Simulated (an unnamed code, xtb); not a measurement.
## Ligand exchange: HCl + C3H9BO → H2O + C3H8BCl

Gas-phase species: HCl (hydrogen chloride), singlet; C3H9BO `CC(C)BO`, singlet; H2O (water) `O`, singlet; C3H8BCl `CC(C)BCl`, singlet. The partners trade Cl for OH: H–Cl and B–OH bonds give way to H–OH and B–Cl.

Shapes, held fixed at every level: PBE0-D4/def2-TZVP. Flexible molecules stand in one conformer, not always the lowest. Programs: unnamed code, xtb 6.7.1. The zero-point and thermal change to 298 K, harmonic and unscaled (PBE0-D4/def2-TZVP), is +2.2 kJ/mol.

| level | kind | ΔH(298 K) (kJ/mol) | less CCSD(T)/CBS estimate |
| --- | --- | --- | --- |
| GFN0-xTB | semi-empirical | +44.4 | +6.4 |
| HF/def2-SVP | Hartree–Fock | +53.9 | +15.9 |
| HF/def2-TZVPP | Hartree–Fock | +47.6 | +9.6 |
| PBE-D4/def2-TZVPP | GGA | +39.5 | +1.5 |
| r2SCAN-D4/def2-TZVPP | meta-GGA | +40.9 | +2.9 |
| wB97X-V/def2-TZVPP | range-separated hybrid | +42.3 | +4.3 |
| B2PLYP/def2-TZVPP | double hybrid | +44.9 | +6.9 |
| CCSD/def2-TZVPP | coupled cluster or CI | +44.2 | +6.2 |
| CCSD(T)/CBS estimate | coupled cluster or CI | +38.0 | 0.0 |

The highest level, CCSD(T)/CBS estimate, gives ΔH(298 K) = +38.0 kJ/mol; the levels span +38.0 to +53.9. The column of differences is taken from that level and isn't an error. No measured value is set beside it here. The CBS estimate extrapolates MP2 from def2-TZVPP and def2-QZVPP and adds CCSD(T) − MP2 in the triple-zeta set, cores frozen.

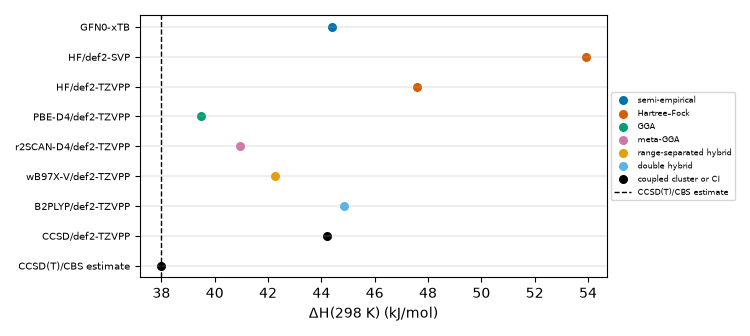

The values of the table, level by level.

Time and hardware: 51 timed runs behind this, on 1 to 4 threads of various Arm Neoverse and Intel Xeon processors (where recorded). Of these: CCSD(T)/def2-TZVPP single point in the unnamed code (4 runs, 2 to 14 atoms), 0.25 s to 4.3 min each on 2 to 4 threads. Each time covers all that its run computed. Some hosts were shared, so the times are rough. The unnamed code was a development build.
